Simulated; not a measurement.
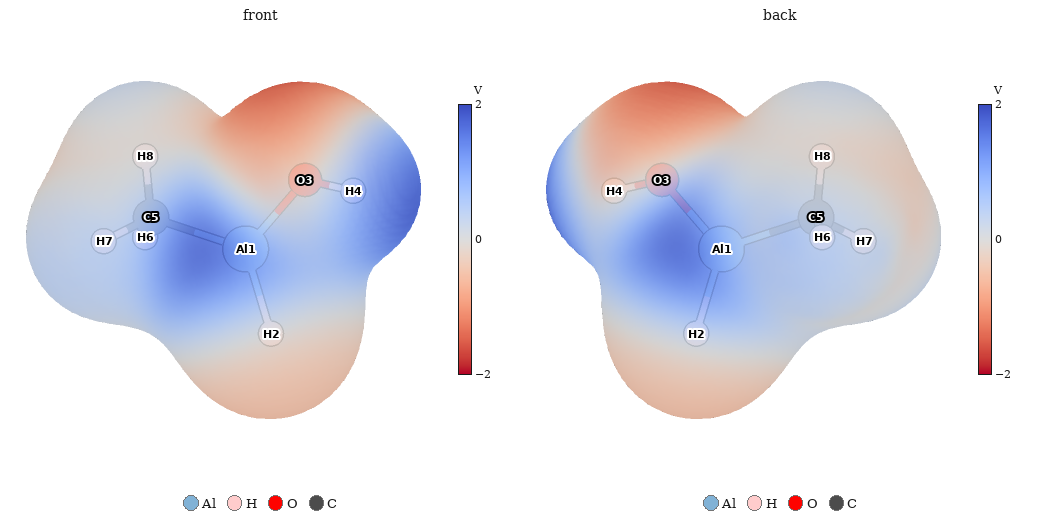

The picture shows: CH5AlO. The molecular electrostatic potential painted on the density surface at 0.001 e/bohr³, seen from the front and from behind; red is negative and blue positive.

Level of theory: RKS PBE/def2-SVP.

The calculation's input:

```
crystal:
  periodic: [false, false, false]
  atoms:
    - { symbol: Al, position_ang: [0.0, 0.0, 0.0] }
    - { symbol: H, position_ang: [0.0, 0.0, 1.56] }
    - { symbol: O, position_ang: [1.5415, 0.0, -0.89] }
    - { symbol: H, position_ang: [1.8414, -0.9519, -1.0449] }
    - { symbol: C, position_ang: [-1.706, 0.0, -0.985] }
    - { symbol: H, position_ang: [-2.2662, -0.9305, -0.7558] }
    - { symbol: H, position_ang: [-2.3102, 0.8797, -0.6796] }
    - { symbol: H, position_ang: [-1.5043, 0.0508, -2.0753] }
basis:
  gaussian: { orbitals: def2-SVP }
hamiltonian:
  xc: pbe
relax:
  f_tol: 0.02
  max_steps: 40
output:
  orbitals: {}
```

Launched as:

```sh
dft run input.yaml --threads 1 --pin off --max-ram 2048MiB --backend cpu --events-out ev --progress --plain --runs-dir out
```

The fields are those of the relaxed geometry.

> Describe the electrostatic potential map.

The most negative region (about −1.4 V) lies over O3, the most positive (about +1.7 V) over Al1 and H4. O3 is a likely acceptor of a hydrogen bond.

Timing: the PBE/def2-SVP relaxation behind this (8 atoms in its input) needed 57 s of wall time on one thread of AMD EPYC 7R43 (Zen 3), with a peak memory of 0.14 GiB. The host was shared with other jobs. The program was a development build.
